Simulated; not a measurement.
# Ta(100) / 1 layer NaF / Ta(100): current against voltage, part 2 of 2

How much leaks through the barrier in Ta(100) / 1 layer NaF / Ta(100)?

unnamed code; plane-wave DFT, PBE+D3(BJ), PAW files; relaxation of a short slab with its lowest layers held; PAW set soft_1 (the session's first sound run).

So far. Step 2 (Relaxing the junction's middle): One spacing between layers goes from 2.90 Å at the start to 2.10 Å. The largest force component on a free atom ends at 0.028 eV/Å, under the tolerance of 0.03, after 9 steps.

## Step 3: Current against voltage

This step: plane-wave DFT, PBE, PAW files; density and current solved under bias between two reservoirs (Landauer), middle relaxed in a short slab, bulk layers laid on; PAW set soft_1.

System of this step: Ta(100) / 1 layer NaF / Ta(100). The cell holds 31 atoms: 29 Ta, 1 F and 1 Na. Cell: a = 3.303 Å, b = 3.303 Å, c = 63.794 Å, α = 90.0°, β = 90.0°, γ = 90.0°. It derives from NaF and Ta. Regions: left lead, 15 atoms (15 Ta); barrier, 2 atoms (1 F and 1 Na); right lead, 14 atoms (14 Ta). Vacuum lies along c.

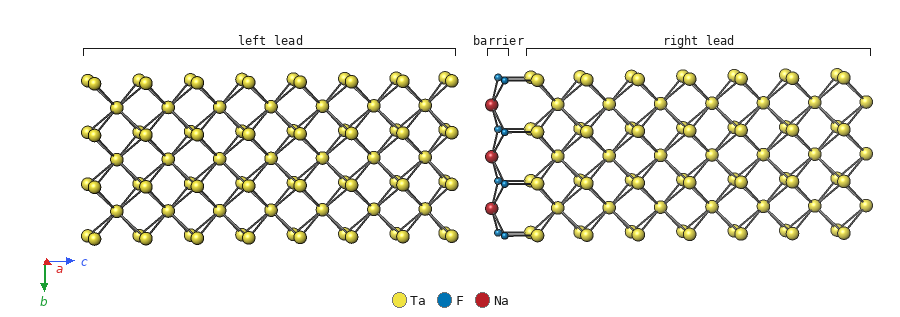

The cell of this step (tantalum yellow, fluorine blue, sodium red). 1×3×1 cells are drawn. Some periodic images of atoms are drawn too.

input.yaml reads:

```yaml
crystal:
  lattice:
    - [3.30256, 0.0, 0.0]
    - [0.0, 3.30256, 0.0]
    - [0.0, 0.0, 63.794169863]
  atoms:
    - { symbol: Ta, position: [0.0, 0.0, 0.1097278954] }
    - { symbol: Ta, position: [0.5, 0.5, 0.1356123925] }
    - { symbol: Ta, position: [0.0, 0.0, 0.1614968895] }
    - { symbol: Ta, position: [0.5, 0.5, 0.1873813865] }
    - { symbol: Ta, position: [0.0, 0.0, 0.2132658835] }
    - { symbol: Ta, position: [0.5, 0.5, 0.2391503806] }
    - { symbol: Ta, position: [0.0, 0.0, 0.2650348776] }
    - { symbol: Ta, position: [0.5, 0.5, 0.2909193746] }
    - { symbol: Ta, position: [0.0, 0.0, 0.3168038716] }
    - { symbol: Ta, position: [0.5, 0.5, 0.3426883687] }
    - { symbol: Ta, position: [0.0, 0.0, 0.3685728657] }
    - { symbol: Ta, position: [0.5, 0.5, 0.3944573627] }
    - { symbol: Ta, position: [0.0, 0.0, 0.4203418597] }
    - { symbol: Ta, position: [0.5, 0.5, 0.4461422838] }
    - { symbol: Ta, position: [0.0, 0.0, 0.4695097912] }
    - { symbol: F, position: [0.0, 0.0, 0.5228996264] }
    - { symbol: Na, position: [0.5, 0.5, 0.5131321209] }
    - { symbol: Ta, position: [0.0, 0.0, 0.5558864611] }
    - { symbol: Ta, position: [0.5, 0.5, 0.5796581403] }
    - { symbol: Ta, position: [0.0, 0.0, 0.6055426373] }
    - { symbol: Ta, position: [0.5, 0.5, 0.6314271343] }
    - { symbol: Ta, position: [0.0, 0.0, 0.6573116313] }
    - { symbol: Ta, position: [0.5, 0.5, 0.6831961284] }
    - { symbol: Ta, position: [0.0, 0.0, 0.7090806254] }
    - { symbol: Ta, position: [0.5, 0.5, 0.7349651224] }
    - { symbol: Ta, position: [0.0, 0.0, 0.7608496194] }
    - { symbol: Ta, position: [0.5, 0.5, 0.7867341165] }
    - { symbol: Ta, position: [0.0, 0.0, 0.8126186135] }
    - { symbol: Ta, position: [0.5, 0.5, 0.8385031105] }
    - { symbol: Ta, position: [0.0, 0.0, 0.8643876075] }
    - { symbol: Ta, position: [0.5, 0.5, 0.8902721046] }
kpoints:
  mp_grid: { grid: [6, 6, 1] }
hamiltonian:
  xc: pbe
  pseudopotentials: { kind: paw, paw: { folder: soft_1 } }
scf:
  occupations: { method: fermi_dirac, width: 0.1 }
  max_iter: 80
output:
  current_voltage:
    leads: [[5, 7], [24, 26]]
    bias: [0.25, 0.5, 1.0]
    kmesh: [16, 16]
    de: 0.036
    electrode_ends: [14, 17]
  write_potential: true
  write_density: true
  volumetric_format: npy
  elf: true
```

Run with:

```bash
$ dft run input.yaml --threads 4 --pin off --max-ram 15360MiB --backend cpu --events-out ev --progress --plain --runs-dir out
```

Numbers of over 12 decimals in the logs are rounded to 6 here.

The program printed:

```text
[...]
Crystal: 31 atoms, lattice volume = 695.797 Å³
Basis set: ecut = 420 eV, 13749 PW (Γ)
Bands: 236, of which v1, the nominal top of the filled ones, is band 197 counted from 1 (196 counted from 0)
Symmetry: 8 space group operations
[...]
k-points: 10 of 36
[...]
SCF iter   1: F=—  HF=-290370.150541 eV  |F-HF|=—  |Δ(HF+E_count)|=         —  Δρ=5.31e-2  dr2=6.21e2  ethr=3.10e-3  ⟨swp⟩=8.8  Hψ=10331  notcnv=0  defer=26
[...]
SCF iter  13: F=-290355.045816 eV  HF=-290355.045816 eV  |F-HF|=8.14e-8  |Δ(HF+E_count)|=   5.86e-8  Δρ=1.14e-6  dr2=9.71e-8  ethr=2.54e-11  ⟨swp⟩=17.4  Hψ=9415  notcnv=0
SCF 1 converged in 13 iterations: F = -290355.045816 eV  dr2 = 9.71e-8
[...]
bias +0 V, iteration  1: dr2 4.77e-1 eV, mean Fermi level 13.4602 eV
bias +0 V, iteration  2: dr2 5.67e-3 eV, mean Fermi level 13.4588 eV
bias +0 V, iteration  3: dr2 5.48e-4 eV, mean Fermi level 13.4595 eV
bias +0 V, iteration  4: dr2 2.03e-5 eV, mean Fermi level 13.4595 eV
bias +0 V, iteration  5: dr2 2.82e-6 eV, mean Fermi level 13.4595 eV
bias +0 V, iteration  6: dr2 3.13e-7 eV, mean Fermi level 13.4596 eV
bias +0 V, iteration  7: dr2 7.03e-9 eV, mean Fermi level 13.4596 eV
bias +0.25 V, iteration  1: dr2 3.36e2 eV, mean Fermi level 13.4644 eV
bias +0.25 V, iteration  2: dr2 2.32e1 eV, mean Fermi level 13.4555 eV
bias +0.25 V, iteration  3: dr2 6.97e-2 eV, mean Fermi level 13.4558 eV
bias +0.25 V, iteration  4: dr2 3.74e-4 eV, mean Fermi level 13.4552 eV
bias +0.25 V, iteration  5: dr2 5.06e-5 eV, mean Fermi level 13.4552 eV
bias +0.25 V, iteration  6: dr2 6.65e-6 eV, mean Fermi level 13.4552 eV
bias +0.25 V, iteration  7: dr2 7.05e-7 eV, mean Fermi level 13.4551 eV
bias +0.25 V, iteration  8: dr2 7.99e-8 eV, mean Fermi level 13.4551 eV
bias +0.5 V, iteration  1: dr2 4.91e-4 eV, mean Fermi level 13.4506 eV
bias +0.5 V, iteration  2: dr2 6.03e-5 eV, mean Fermi level 13.4506 eV
bias +0.5 V, iteration  3: dr2 2.77e-6 eV, mean Fermi level 13.4506 eV
bias +0.5 V, iteration  4: dr2 2.67e-7 eV, mean Fermi level 13.4506 eV
bias +0.5 V, iteration  5: dr2 5.48e-8 eV, mean Fermi level 13.4506 eV
bias +1 V, iteration  1: dr2 1.23e-1 eV, mean Fermi level 13.4423 eV
bias +1 V, iteration  2: dr2 3.62e-2 eV, mean Fermi level 13.4433 eV
bias +1 V, iteration  3: dr2 8.94e-4 eV, mean Fermi level 13.4427 eV
bias +1 V, iteration  4: dr2 3.18e-4 eV, mean Fermi level 13.4426 eV
bias +1 V, iteration  5: dr2 6.47e-5 eV, mean Fermi level 13.4425 eV
bias +1 V, iteration  6: dr2 2.05e-5 eV, mean Fermi level 13.4425 eV
bias +1 V, iteration  7: dr2 9.41e-6 eV, mean Fermi level 13.4425 eV
bias +1 V, iteration  8: dr2 2.14e-6 eV, mean Fermi level 13.4425 eV
bias +1 V, iteration  9: dr2 2.13e-7 eV, mean Fermi level 13.4425 eV
bias +1 V, iteration 10: dr2 5.28e-8 eV, mean Fermi level 13.4425 eV
transmission: 202 of 1980 steps passed
transmission: 396 of 1980 steps passed
[...]
transmission: 1980 of 1980 steps passed
[...]
SCF converged after 13 iterations
Free energy (F): -290355.045816 eV
[...]
Internal energy: -290353.811960 eV  (E = F + TS)
E sigma→0 (E₀):  -290354.428888 eV
Entropy (-TS):   -1.233856 eV (-39.802 meV/atom)
Fermi energy:    13.451808 eV
[...]
--- Band table (eV; the first three rows and the last of 10) ---
  k-point 0: bands = [... 193 lower, 14.1786, 14.1786, 14.1867, 14.1867, 14.1969, 14.1969, 14.2470, 14.2610, ... 35 higher]
  k-point 1: bands = [... 193 lower, 13.8403, 13.8450, 13.8787, 13.8988, 14.0290, 14.0592, 14.0780, 14.2051, ... 35 higher]
  k-point 2: bands = [... 193 lower, 13.5271, 13.6048, 13.6562, 13.6617, 13.6913, 13.6956, 13.6986, 13.7942, ... 35 higher]
  k-point 9: bands = [... 193 lower, 13.3744, 13.3744, 13.8020, 13.8020, 13.8864, 13.8864, 14.3575, 14.3575, ... 35 higher]
--- Current–voltage curve ---
  leads      : [5, 7] from 7.00 to 28.46 and [24, 26] from 36.98 to 56.79 Å, reservoirs outside 20.66 and 44.18
  electrodes : end at 29.95 and 35.46 Å
  density    : 363 bands, filled at a thermal energy of 1.000e-1 eV; current at 300 K
  bias (V)   current (A)   every other point   every other energy   edges, levels   drop (V)   electrons moved   misfit (meV)   iterations
        +0      0.0000e0            0.0000e0             0.0000e0        0.0000e0     +0.000            0.00e0           77.9   7
     +0.25     6.1392e-7           7.7740e-7            6.1610e-7       6.2251e-9     +0.247           3.91e-3           78.4   8
      +0.5     7.8736e-7           9.4245e-7            7.9184e-7       1.0864e-8     +0.495           7.51e-3           78.5   5
        +1     2.0781e-6           1.9146e-6            2.0719e-6       6.0502e-8     +0.982           1.46e-2           78.6   10
  At 0 V the conductance is 3.3298e-6 S, 3.0529e13 S/m².
```

The job ended after 21 min (4 threads of Arm Neoverse V2, shared host; peak memory 6.1 GiB; 77 min of CPU time).

This run has no spin polarisation although its electron count is odd.

This step gave:

```
free energy                               : -290355.0458 eV
energy at zero smearing                   : -290354.4289 eV
Fermi energy                              : 13.45 eV
conductance at 0 V                        : 3.05e13 S/m²
conductance at 0 V per cell               : 0.04298 G₀
current at 0.25 V                         : 6.14e-7 A
voltage drop at 0.25 V                    : 0.2470 V
current at 0.5 V                          : 7.87e-7 A
voltage drop at 0.5 V                     : 0.4946 V
current at 1 V                            : 2.08e-6 A
voltage drop at 1 V                       : 0.9821 V
cell area                                 : 10.91 Å²
I/V at the lowest positive bias, per cell : 0.03169 G₀
```

Cell area 10.907 Å². Current through one cell, I against bias:

| bias (V) | current through one cell, I (μA) |
| --- | --- |
| 0.000 | 0 |
| 0.250 | 0.614 |
| 0.500 | 0.787 |
| 1.000 | 2.08 |

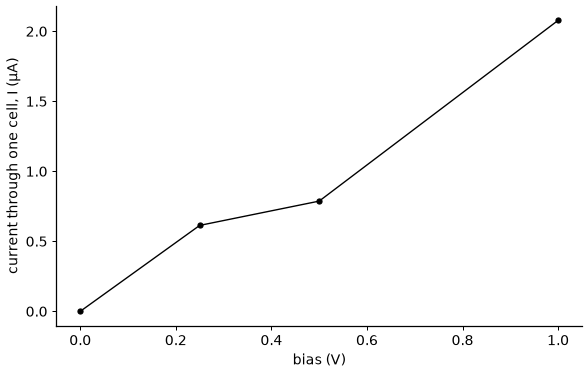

Current through one cell, I, plotted against bias.

Curves for up to five of the biases; the window between the two Fermi levels is ±V/2. Transmission per spin, zone mean against energy, zero at the mean Fermi level; read off at these points:

| energy (eV) | 0 V | 0.25 V | 0.5 V | 1 V |
| --- | --- | --- | --- | --- |
| -0.65 | - | - | - | 0.0986 |
| -0.60 | - | - | - | 0.0783 |
| -0.58 | - | - | - | 0.0906 |
| -0.40 | - | - | 0.0331 | 0.0457 |
| -0.36 | - | 0.0359 | 0.0518 | 0.0411 |
| -0.20 | 0.0393 | 0.0246 | 0.0175 | 0.0133 |
| -0.07 | 0.0587 | 0.0326 | 0.0143 | 0.0131 |
| 0.00 | 0.0468 | 0.0389 | 0.0166 | 0.00910 |
| 0.20 | 0.0367 | 0.0290 | 0.0201 | 0.0277 |
| 0.25 | 0.0392 | 0.0282 | 0.0207 | 0.0199 |
| 0.36 | - | 0.0380 | 0.0213 | 0.0437 |
| 0.40 | - | - | 0.0474 | 0.0293 |
| 0.47 | - | - | 0.0541 | 0.0257 |
| 0.60 | - | - | - | 0.0510 |

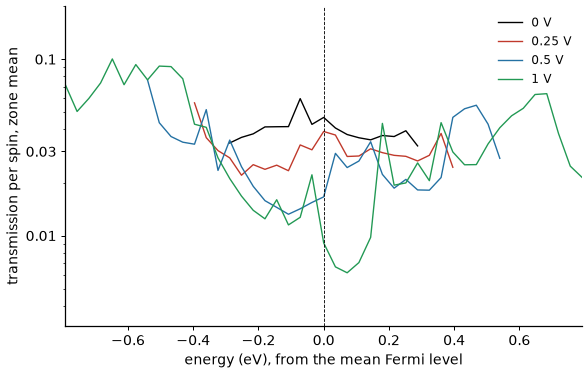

Transmission per spin, zone mean, plotted against energy.

Table of open channels of the leads at 0 V, zone mean by energy, zero at the Fermi level:

| energy (eV) | channels left | channels right |
| --- | --- | --- |
| -0.288 | 3.26 | 3.21 |
| -0.252 | 3.07 | 3.01 |
| -0.216 | 2.93 | 2.93 |
| -0.180 | 2.90 | 2.86 |
| -0.144 | 2.78 | 2.78 |
| -0.108 | 2.75 | 2.71 |
| -0.072 | 2.64 | 2.61 |
| -0.036 | 2.57 | 2.57 |
| 0.000 | 2.62 | 2.59 |
| 0.036 | 2.59 | 2.59 |
| 0.072 | 2.46 | 2.40 |
| 0.108 | 2.34 | 2.34 |
| 0.144 | 2.26 | 2.23 |
| 0.180 | 2.07 | 2.07 |
| 0.216 | 2.01 | 2.01 |
| 0.252 | 2.00 | 2.00 |
| 0.288 | 1.93 | 1.93 |

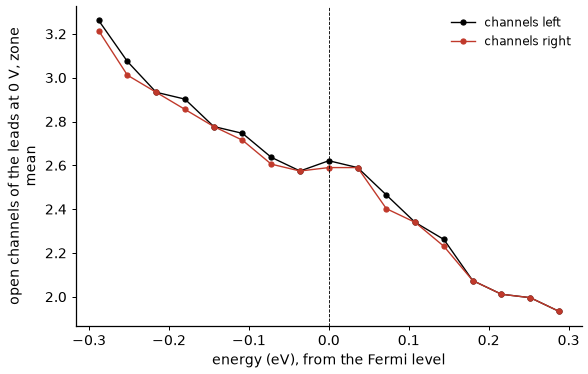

Open channels of the leads at 0 V, zone mean, plotted against energy.

Hartree potential energy less that at 0 V, planar mean against z:

| z (Å) | 0.25 V (eV) | 0.5 V (eV) | 1 V (eV) |
| --- | --- | --- | --- |
| 0 | -0.00481 | -0.00948 | -0.0144 |
| 5 | 0.118 | 0.237 | 0.475 |
| 10 | 0.121 | 0.241 | 0.483 |
| 15 | 0.120 | 0.240 | 0.481 |
| 20 | 0.119 | 0.239 | 0.474 |
| 25 | 0.120 | 0.239 | 0.474 |
| 30 | 0.118 | 0.234 | 0.460 |
| 35 | -0.124 | -0.246 | -0.489 |
| 40 | -0.129 | -0.258 | -0.511 |
| 45 | -0.129 | -0.258 | -0.513 |
| 50 | -0.129 | -0.259 | -0.516 |
| 55 | -0.129 | -0.259 | -0.517 |
| 60 | -0.105 | -0.210 | -0.413 |

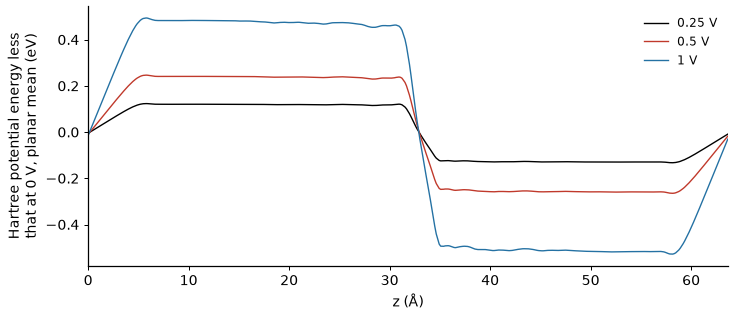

Hartree potential energy less that at 0 V, planar mean against z.

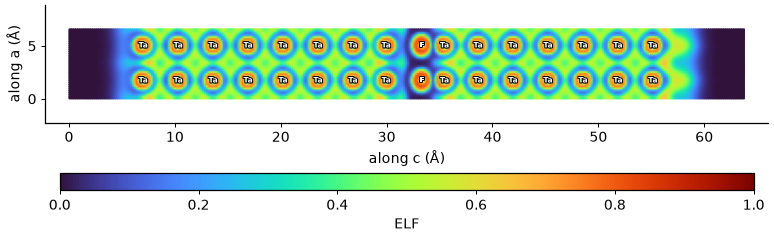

ELF in the ca plane at fractional y = 0.000, with atoms of Ta and F within 0.2 Å of it. It is the smooth field of the valence electrons, not physical close to the nuclei. The map starts off the cell's origin, so that atoms lie inside it.

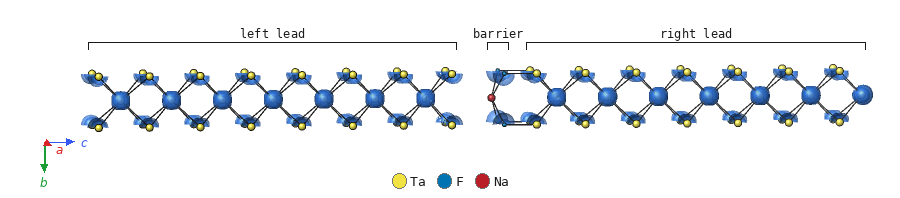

Surface of ELF = 0.74.

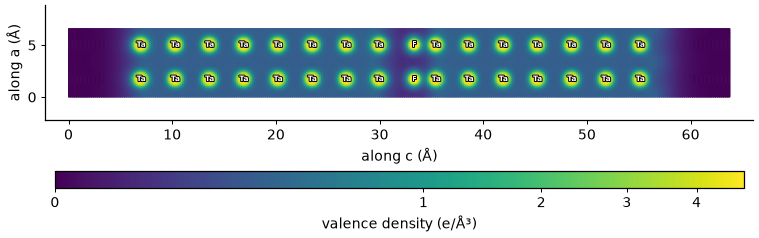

Valence density in the ca plane at fractional y = 0.000, with atoms of Ta and F within 0.2 Å of it. It is the smooth field of the valence electrons, not physical close to the nuclei. The map starts off the cell's origin, so that atoms lie inside it. The colour scale is stretched toward low values.

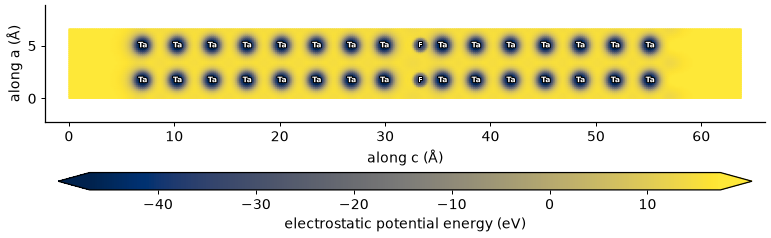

Electrostatic potential energy in the ca plane at fractional y = 0.000, with atoms of Ta and F within 0.2 Å of it. With pseudopotentials it is smooth inside the atoms' cores, unlike the true potential. The map starts off the cell's origin, so that atoms lie inside it.

The biased cycles converged, and the potential of a lead differs from one period to the next by at most 79 meV, more than the few hundredths of an eV wanted.

By hand: at 1 V the transmission averages 0.0259 per spin between −V/2 and V/2, so I ≈ G0 T V = 7.748×10⁻⁵ S × 0.0259 × 1 V = 2.0e-6 A, against 2.1e-6 A from the program's sum.

## Step 4: Differences of the sweep

This step: plane-wave DFT, PBE, PAW files; density and current solved under bias between two reservoirs (Landauer), differences of the sweep; PAW set soft_1.

Table of dI/dV by differences by bias:

| bias (V) | dI/dV by differences (G0 a cell) |
| --- | --- |
| 0.125 | 0.0317 |
| 0.375 | 0.00895 |
| 0.750 | 0.0333 |

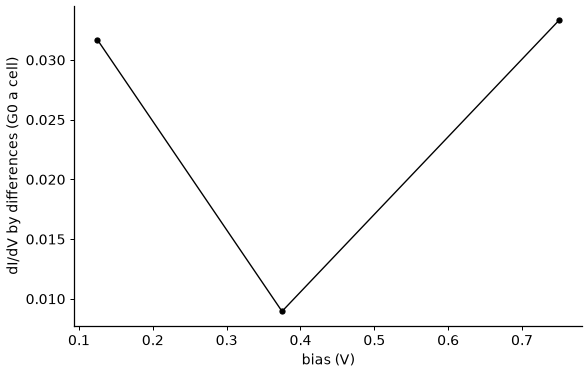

dI/dV by differences, plotted against bias.

## Step 5: Summary of results

| Quantity | Value |
| --- | --- |
| conductance at 0 V | 3.1e13 S/m² |
| current density at 0.25 V | 5.63e12 A/m² |
| current density at 0.5 V | 7.22e12 A/m² |
| current density at 1 V | 1.91e13 A/m² |
| voltage drop at 1 V | 0.982 V |

What this shows: The junction passes 1.9e13 A/m² at 1 V and has a conductance of 3.1e13 S/m² at 0 V. With 0.043 G0 per surface cell the junction is in the tunnelling regime. 98.2 % of the bias falls between the cuts in the two leads at 1 V, the rest at the reservoirs. I/V changes by a factor of 0.85 from 0.25 to 1 V: the curve is uneven. The conductance at 0 V is 1.4 times I/V at 0.25 V: the 0 V transmission averaged over ±0.125 eV is 0.044; the step from there to 0.032 is the change of the transmission under bias. Inside the window of the last bias the transmission varies by a factor of 15, so the current hangs on where the levels lie against the Fermi energies. The leads' potential fails to repeat by up to 79 meV, more than the few hundredths of an eV wanted. On every other k-point the current differs by up to 27 % (at 0.25 V), so the mesh isn't converged. A semilocal functional makes the barrier's gap too small, which is expected to leave the current too high. Spin-orbit coupling is left out, which matters for Ta. The NaF is strained by 0.79 % in plane.

[Logs are printed without paths, hosts, clocks, repeated set-up lines and the standing remarks that a program may print on its own settings, such as how far it seeks lower states.]

[Hosts, paths, dates, database ids (printed as entryN), source tags and the programs' standing remarks are cut or masked in the printed files.]
